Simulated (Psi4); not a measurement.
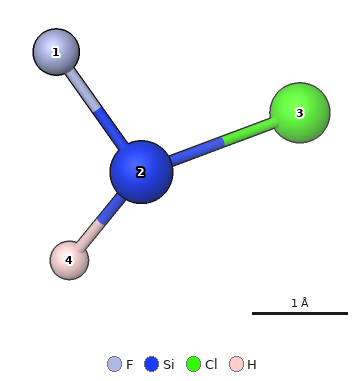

*The structure (ball-and-stick view, seen at a tilt; atoms are numbered from 1 in the order of the input).*

## SiHClF: single-point calculation

- system: SiHClF, multiplicity 2
- method: PBE0/def2-TZVP, UKS, dispersion D4 (Psi4 1.11)

## Input file (calc.inp)
```
memory 1600 mb

molecule system {
  0 2
  F      0.06708528    -1.29011603     2.77203925
  Si     0.21864131    -0.09146274     0.03930630
  Cl    -2.06509271    -2.09513935    -2.28335608
  H      2.84082528    -0.20049994    -0.85491210
  units bohr
  symmetry c1
}

set {
  basis     def2-TZVP
  reference uks
}

energy("pbe0-d4")
```

Hardware: 1 thread of AMD EPYC (Zen 3), 192 GiB of memory available, shared host.

Command:
```bash
psi4 -i calc.inp -o calc.out -n 1
```

## Output
```
Psi4 1.11 release

   => Loading Basis Set <=

    Name: DEF2-TZVP
    Role: ORBITAL
    Keyword: BASIS

   => PBE0-D4(BJ,EEQ)ATM: Empirical Dispersion <=

        a1 =       0.400856
        a2 =       5.029288
       alp =      16.000000
        s6 =       1.000000
        s8 =       1.200655
        s9 =       1.000000
        ga =       3.000000
        gc =       2.000000
        wf =       6.000000

         ---------------------------------------------------------
                                   SCF
                              UKS Reference
                        1 Threads,   1525 MiB Core
         ---------------------------------------------------------

  ==> Geometry <==

    Molecular point group: c1
    Full point group: C1

    Geometry (in Bohr), charge = 0, multiplicity = 2:

       Center              X                  Y                   Z               Mass
    ------------   -----------------  -----------------  -----------------  -----------------
         F            0.814016485062    -0.078141997107     3.096853034689    18.998403162730
         SI           0.965572515062     1.120511292893     0.364120084689    27.976926534650
         CL          -1.318161504938    -0.883165317107    -1.958542295311    34.968852682000
         H            3.587756485062     1.011474092893    -0.530098315311     1.007825032230

  Running in c1 symmetry.

  Rotational constants: A =      0.79059  B =      0.14176  C =      0.12242 [cm^-1]
  Rotational constants: A =  23701.38740  B =   4249.78706  C =   3669.94221 [MHz]
  Nuclear repulsion =  142.081052311857178

  Charge       = 0
  Multiplicity = 2
  Electrons    = 41
  Nalpha       = 21
  Nbeta        = 20

  ==> Algorithm <==

  SCF Algorithm Type is DF.
  DIIS enabled.
  MOM disabled.
  Fractional occupation disabled.
  Guess Type is SAD.
  Energy threshold   = 1.00e-06
  Density threshold  = 1.00e-06
  Integral threshold = 1.00e-12

  ==> Primary Basis <==

  Basis Set: DEF2-TZVP
    Blend: DEF2-TZVP
    Number of shells: 41
    Number of basis functions: 111
    Number of Cartesian functions: 126
    Spherical Harmonics?: true
    Max angular momentum: 3

  ==> DFT Potential <==

   => LibXC <=

    Version 7.1.2

   => Composite Functional: PBE0-D4BJEEQATM <=

    PBE0-d4bjeeqatm Hyb-GGA Exchange-Correlation Functional

    Deriv               =              1
    GGA                 =           TRUE
    Meta                =          FALSE

    Exchange Hybrid     =           TRUE
    MP2 Hybrid          =          FALSE

   => Exchange Functionals <=

    0.7500   Perdew, Burke & Ernzerhof

   => Exact (HF) Exchange <=

    0.2500               HF

   => Correlation Functionals <=

    1.0000   Perdew, Burke & Ernzerhof

   => LibXC Density Thresholds  <==

    XC_HYB_GGA_XC_PBEH:  1.00E-15

   => Molecular Quadrature <=

    Radial Scheme          =       TREUTLER
    Pruning Scheme         =           NONE
    Nuclear Scheme         =       TREUTLER

    Blocking Scheme        =         OCTREE
    BS radius alpha        =              1
    Pruning alpha          =              1
    Radial Points          =             75
    Spherical Points       =            302
    Total Points           =          86547
    Total Blocks           =            711
    Max Points             =            256
    Max Functions          =            109
    Weights Tolerance      =       1.00E-15

   => Loading Basis Set <=

    Name: (DEF2-TZVP AUX)
    Role: JKFIT
    Keyword: DF_BASIS_SCF

  ==> Integral Setup <==

  DFHelper Memory: AOs need 0.035 GiB; user supplied 0.907 GiB.
  SCF_SUBTYPE=INCORE selected. In-core MEM_DF algorithm will be used.
  Using in-core AOs.

  ==> MemDFJK: Density-Fitted J/K Matrices <==

    J tasked:                   Yes
    K tasked:                   Yes
    wK tasked:                   No
    Memory [MiB]:               928
    Algorithm:                 Core
    Schwarz Cutoff:           1E-12
    Mask sparsity (%):       3.1978
    Fitting Condition:        1E-10

   => Auxiliary Basis Set <=

  Basis Set: (DEF2-TZVP AUX)
    Blend: DEF2-UNIVERSAL-JKFIT
    Number of shells: 107
    Number of basis functions: 351
    Number of Cartesian functions: 423
    Spherical Harmonics?: true
    Max angular momentum: 4

  Cached 100.0% of DFT collocation blocks in 0.211 [GiB].

  Minimum eigenvalue in the overlap matrix is 4.6615441287E-03.
  Reciprocal condition number of the overlap matrix is 1.0425798705E-03.
    Using symmetric orthogonalization.

  ==> Pre-Iterations <==

  SCF Guess: Superposition of Atomic Densities via on-the-fly atomic UHF (no occupation information).

   -------------------------
    Irrep   Nso     Nmo
   -------------------------
     A        111     111
   -------------------------
    Total     111     111
   -------------------------

  ==> Iterations <==

                           Total Energy        Delta E     RMS |[F,P]|

   @DF-UKS iter SAD:  -849.59057772324843   -8.49591e+02   0.00000e+00
   @DF-UKS iter   1:  -849.83079107827996   -2.40213e-01   4.48505e-03 DIIS/ADIIS
   @DF-UKS iter   2:  -849.79032981861621    4.04613e-02   5.50870e-03 DIIS/ADIIS
   @DF-UKS iter   3:  -849.89435608671931   -1.04026e-01   1.09484e-03 DIIS/ADIIS
   @DF-UKS iter   4:  -849.89854286696163   -4.18678e-03   1.11420e-04 DIIS/ADIIS
   @DF-UKS iter   5:  -849.89862327618562   -8.04092e-05   3.90703e-05 DIIS
   @DF-UKS iter   6:  -849.89863445235778   -1.11762e-05   5.54005e-06 DIIS
   @DF-UKS iter   7:  -849.89863484350929   -3.91152e-07   3.11090e-06 DIIS
   @DF-UKS iter   8:  -849.89863491372716   -7.02179e-08   1.28239e-06 DIIS
   @DF-UKS iter   9:  -849.89863492601251   -1.22853e-08   2.46093e-07 DIIS
  Energy and wave function converged.

  ==> Post-Iterations <==

   Electrons on quadrature grid:
      Nalpha   =   20.9999959681 ; deviation = -4.032e-06
      Nbeta    =   19.9999955637 ; deviation = -4.436e-06
      Ntotal   =   40.9999915318 ; deviation = -8.468e-06

   @Spin Contamination Metric:   2.038754208E-03
   @S^2 Expected:                7.500000000E-01
   @S^2 Observed:                7.520387542E-01
   @S   Expected:                5.000000000E-01
   @S   Observed:                5.000000000E-01

    Orbital Energies [Eh]
    ---------------------

    Alpha Occupied:

       1A   -101.717569     2A    -66.323427     3A    -24.783951
       4A     -9.545171     5A     -7.276987     6A     -7.272463
       7A     -7.271865     8A     -5.398348     9A     -3.734670
      10A     -3.732430    11A     -3.729856    12A     -1.244879
      13A     -0.872147    14A     -0.589242    15A     -0.496614
      16A     -0.489755    17A     -0.480552    18A     -0.409613
      19A     -0.375766    20A     -0.364041    21A     -0.244804

    Alpha Virtual:

      22A     -0.000103    23A      0.016896    24A      0.066135
      25A      0.139422    26A      0.155053    27A      0.165386
      28A      0.188607    29A      0.199573    30A      0.220713
      31A      0.243393    32A      0.283203    33A      0.343251
      34A      0.371517    35A      0.383472    36A      0.389724
      37A      0.435307    38A      0.485133    39A      0.534940
      40A      0.558616    41A      0.574646    42A      0.598015
      43A      0.657052    44A      0.673377    45A      0.678407
      46A      0.910866    47A      0.919545    48A      0.927383
      49A      0.945626    50A      0.952663    51A      0.984042
      52A      0.996887    53A      1.052919    54A      1.068143
      55A      1.098520    56A      1.161906    57A      1.198865
      58A      1.242103    59A      1.255398    60A      1.339567
      61A      1.408606    62A      1.572228    63A      1.746880
      64A      1.768244    65A      1.809200    66A      1.856102
      67A      1.860964    68A      1.881330    69A      1.959394
      70A      2.024271    71A      2.069810    72A      2.076942
      73A      2.101632    74A      2.163137    75A      2.169735
      76A      2.219003    77A      2.229660    78A      2.266428
      79A      2.307631    80A      2.464763    81A      2.484513
      82A      2.529481    83A      2.554286    84A      2.602366
      85A      2.699511    86A      2.891675    87A      3.281287
      88A      3.325978    89A      3.692295    90A      4.023032
      91A      6.018474    92A      6.181185    93A      6.290325
      94A      6.862391    95A      6.863413    96A      6.870314
      97A      6.881575    98A      6.911729    99A      6.932296
     100A      7.109406   101A      8.313009   102A      8.326520
     103A      8.567889   104A      8.590117   105A      8.745854
     106A     10.581741   107A     10.748697   108A     10.762834
     109A     11.310070   110A     24.826766   111A     56.963263

    Beta Occupied:

       1A   -101.716726     2A    -66.319838     3A    -24.781690
       4A     -9.544383     5A     -7.275485     6A     -7.271442
       7A     -7.270840     8A     -5.393503     9A     -3.729595
      10A     -3.727491    11A     -3.723771    12A     -1.239915
      13A     -0.867180    14A     -0.576813    15A     -0.488004
      16A     -0.483609    17A     -0.468791    18A     -0.398786
      19A     -0.367061    20A     -0.360749

    Beta Virtual:

      21A     -0.098824    22A      0.017524    23A      0.032787
      24A      0.085571    25A      0.153190    26A      0.163673
      27A      0.185197    28A      0.195250    29A      0.225570
      30A      0.245248    31A      0.253217    32A      0.304931
      33A      0.355842    34A      0.375655    35A      0.391367
      36A      0.400925    37A      0.447662    38A      0.492093
      39A      0.545547    40A      0.571360    41A      0.585668
      42A      0.608706    43A      0.663476    44A      0.679442
      45A      0.681836    46A      0.925190    47A      0.929689
      48A      0.940286    49A      0.965523    50A      0.983685
      51A      1.002080    52A      1.005110    53A      1.073805
      54A      1.098902    55A      1.111985    56A      1.184249
      57A      1.226933    58A      1.256614    59A      1.286460
      60A      1.352938    61A      1.424886    62A      1.584068
      63A      1.750827    64A      1.771280    65A      1.816551
      66A      1.864265    67A      1.868584    68A      1.886971
      69A      1.967660    70A      2.028344    71A      2.073399
      72A      2.080690    73A      2.105978    74A      2.170620
      75A      2.178504    76A      2.222352    77A      2.232017
      78A      2.277463    79A      2.311559    80A      2.473170
      81A      2.493213    82A      2.534116    83A      2.559388
      84A      2.606476    85A      2.710517    86A      2.897696
      87A      3.288164    88A      3.327826    89A      3.695416
      90A      4.026983    91A      6.039941    92A      6.187188
      93A      6.295880    94A      6.865012    95A      6.865855
      96A      6.873626    97A      6.884568    98A      6.915898
      99A      6.934414   100A      7.113681   101A      8.318057
     102A      8.331538   103A      8.574835   104A      8.592983
     105A      8.750646   106A     10.588310   107A     10.751072
     108A     10.763526   109A     11.314698   110A     24.828107
     111A     56.965301

    Final Occupation by Irrep:
              A
    DOCC [    20 ]
    SOCC [     1 ]
    NA   [    21 ]
    NB   [    20 ]

  @DF-UKS Final Energy:  -849.89863492601251

   => Energetics <=

    Nuclear Repulsion Energy =            142.0810523118571780
    One-Electron Energy =               -1459.6374473749128811
    Two-Electron Energy =                 512.7878115592244512
    DFT Exchange-Correlation Energy =     -45.1276859543172861
    Empirical Dispersion Energy =          -0.0023654678639610
    VV10 Nonlocal Energy =                  0.0000000000000000
    Total Energy =                       -849.8986349260125053

  UHF NO Occupations:
  HONO-2 :   19  A 1.9998712
  HONO-1 :   20  A 1.9992465
  HONO-0 :   21  A 1.0000000
  LUNO+0 :   22  A 0.0007535
  LUNO+1 :   23  A 0.0001288
  LUNO+2 :   24  A 0.0000534
  LUNO+3 :   25  A 0.0000331

Computation Completed

Properties will be evaluated at   0.000000,   0.000000,   0.000000 [a0]

Properties computed using the SCF density matrix

 Multipole Moments:

 ------------------------------------------------------------------------------------
     Multipole            Electronic (a.u.)      Nuclear  (a.u.)        Total (a.u.)
 ------------------------------------------------------------------------------------

 L = 1.  Multiply by 2.5417464519 to convert [e a0] to [Debye]
 Dipole X            :         -1.7487423            2.0231745            0.2744322
 Dipole Y            :         -0.6973506            0.9815438            0.2841932
 Dipole Z            :          0.6595969           -0.8559588           -0.1963620
 Magnitude           :                                                    0.4411766

 ------------------------------------------------------------------------------------

	total time  =         10 seconds =       0.17 minutes

    Psi4 run time: 0:00:10.09
```

## Results in brief

```tsv
quantity	value
outcome	converged
total energy	−849.898635 hartree
dispersion energy	−0.002365 hartree
basis functions	111
⟨S²⟩	0.752
dipole moment	1.12 D
wall time	12 s
peak memory	0.45 GiB
```
